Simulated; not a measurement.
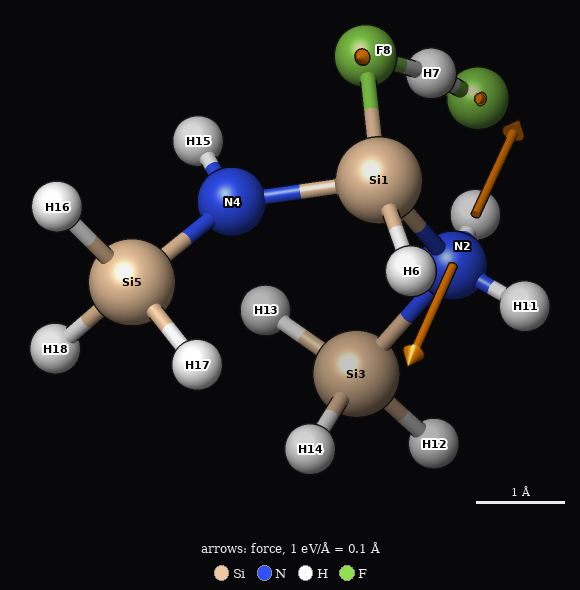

Starting geometry of Si$_{3}$N$_{2}$H$_{11}$F$_{2}$ (multiplicity 2) (started from a transition state, displaced along its imaginary mode) with the computed forces as orange arrows. The picture is a ball-and-stick view, seen from a free direction.

These are results of an electronic-structure code, UKS PBE0-D4/def2-TZVP, not measurements. (force threshold 0.005 eV/Å; at most 200 steps)

Question: Is this structure relaxed? If not, where do the atoms go?

Answer: It isn't relaxed: the largest force vector, on an N atom, is 16.67 eV/Å. The final displacements have little in common with the starting forces (cosine between the two patterns 0.06). The largest move after the best rigid fit is that of an H atom, 1.21 Å. By element the largest moves are H 1.21 Å, F 0.42 Å, Si 0.40 Å, N 0.30 Å. Among the contacts that change: F–H 1.199 → 1.550 Å, F–Si 1.985 → 1.749 Å, H–N 0.825 → 1.026 Å, F–H 0.998 → 0.953 Å. Bond angles that change, for instance: Si–N–Si 132.4° → 123.6°, Si–N–H 109.6° → 116.9°, N–Si–H 101.8° → 94.6°. Among other motions, groups turn about N–Si by about 55°. The energy falls by 174.5 kJ/mol in 25 accepted moves (28 points after the start). The largest force component goes from 16 to 0.005 eV/Å. The line search rejected the trial steps at points 4, 8, 19 of the run, counted from 0. The run took about 70 s of wall time on a shared GPU.

Hardware used: one NVIDIA H100 GPU, with 4 threads of AMD EPYC 7R13. The host and GPU were shared with other jobs. The program was a development build.
